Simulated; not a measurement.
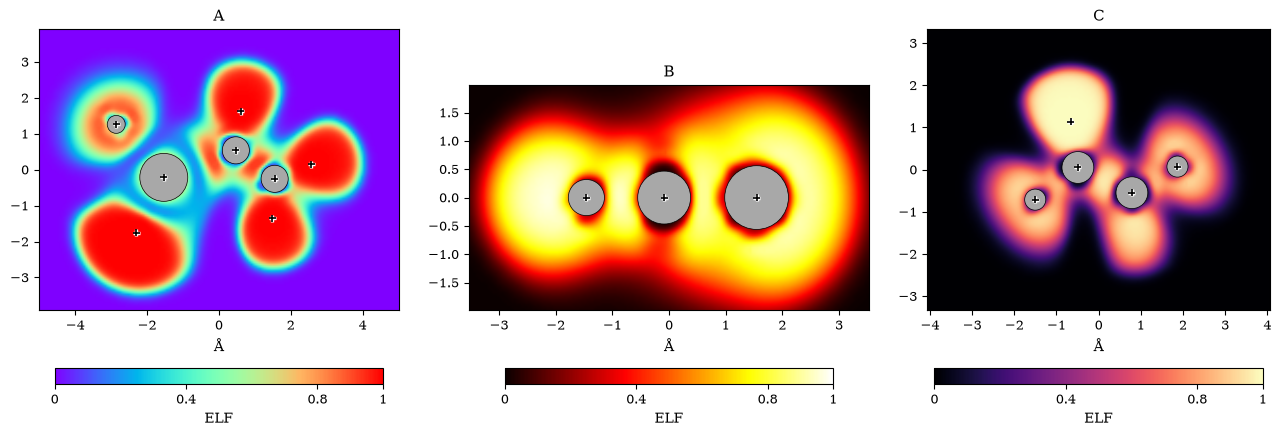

The electron localisation function of 3 systems, each on a plane through atoms (crosses mark nuclei in the plane; grey discs cover the cores).

Method: isolated molecule in a Gaussian basis; Kohn-Sham density functional theory, functional PBE0.

System 1: BNS (SMILES [N][B][S]) (triplet), a plane that holds the molecular axis. Geometry: PBE0-D4/def2-TZVP; ⟨S²⟩ = 2.05, above the pure value of 2.00.

```json
{"atom": "B", "x (Å)": "0.0000", "y (Å)": "0.0000", "z (Å)": "-0.0861"}
{"atom": "N", "x (Å)": "0.0000", "y (Å)": "0.0000", "z (Å)": "-1.4584"}
{"atom": "S", "x (Å)": "0.0000", "y (Å)": "0.0000", "z (Å)": "1.5445"}
```

System 2: C$_{2}$H$_{4}$FIn (SMILES C=[CH][InH][F]), the molecular plane. Geometry: B3LYP-D3(BJ)/def2-SVP; core potentials replace the inner electrons of In.

```xyz
8

C    -0.2788    2.9153   -0.0353
C     0.9479    2.3767   -0.0632
F     3.2577   -0.1155    0.1812
In    1.3250    0.3014    0.3115
H    -1.1800    2.3299    0.1821
H    -0.4479    3.9825   -0.2307
H     1.8081    3.0190   -0.2875
H     0.3935   -1.0945    0.6947
```

System 3: C$_{2}$HF$_{2}$ (charge +1, triplet), the molecular plane. Geometry: r2SCAN-D4/def2-TZVP.

```xyz
5

C    -0.4228   -0.3695    0.0221
C    -0.2348    0.3290   -1.1923
F     0.3360   -0.2796   -2.1452
F    -0.9657    0.0971    1.0409
H    -0.5533    1.3635   -1.3567
```

Match each panel to its system.

Panel A is system 2, C$_{2}$H$_{4}$FIn: the plane holds C, F, In and H. C–C (1.34 Å): the ELF peaks at about 0.95 between the atoms: a short, multiple covalent bond. Panel B is system 1, BNS: the plane holds B, N and S. B–N (1.37 Å): the ELF peaks at about 0.95 between the atoms, as expected for a polar covalent bond. Panel C is system 3, C$_{2}$HF$_{2}$: the plane holds C, F and H. C–F (1.25 Å): the ELF peaks at about 0.85 between the atoms, as expected for a polar covalent bond.

Cost: 3 timed runs behind this (inputs of 3 to 8 atoms) needed 4.8 to 13 s of wall time each, on 1 to 2 threads of Arm Neoverse N1 or Arm Neoverse V1. Launch command of the longest: `dft run input.yaml --threads 1 --pin off --max-ram 2610MiB --events-out events.jsonl --progress --plain --runs-dir runs`. The hosts were shared with other jobs. The program was a development build.
